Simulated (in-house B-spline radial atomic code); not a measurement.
The americium ion Am⁶⁴⁺ in the configuration [Ar] 3d10 4s2 4p1 (high spin). Computed with an in-house B-spline radial code: scalar-relativistic (spin-free one-electron X2C) exchange-only LDA (Slater), spin-polarised, spherical fractional occupations, Fermi nucleus, basis-set limit. Radial functions and radii carry no picture-change correction.

```
Z = 95
electrons = 31.0
configuration = [Ar] 3d10 4s2 4p1
hamiltonian = x2c
method = lda,
spin_polarised = True
nucleus = fermi
rms_radius = 5.9048
mass_number = 243
atomic_mass = 243.061379889
speed_of_light = 137.035999084
```

Wanted: the number of electrons inside radius r (solid) and the radial density 4πr²ρ (dashed).

The count levels off at 31 electrons. Half of them lie within 0.106 bohr, 90 % within 0.231 bohr and 99 % within 0.392 bohr. The radial density has minima at 0.016 and 0.074 bohr, where the count stands at 2.0 and 10.9; these part the shells that the density resolves.

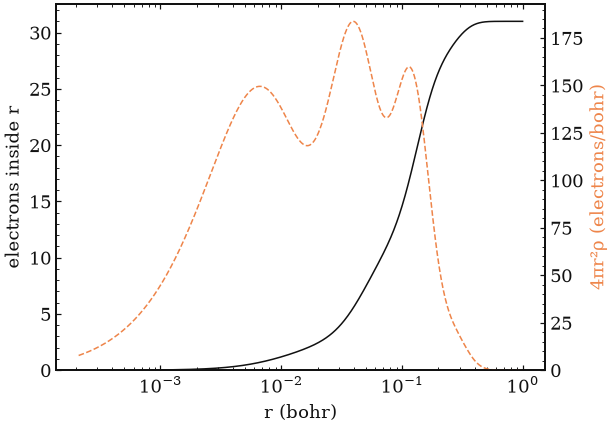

Time and hardware: the run behind this needed 0.16 s of wall time on one thread (processor not recorded).
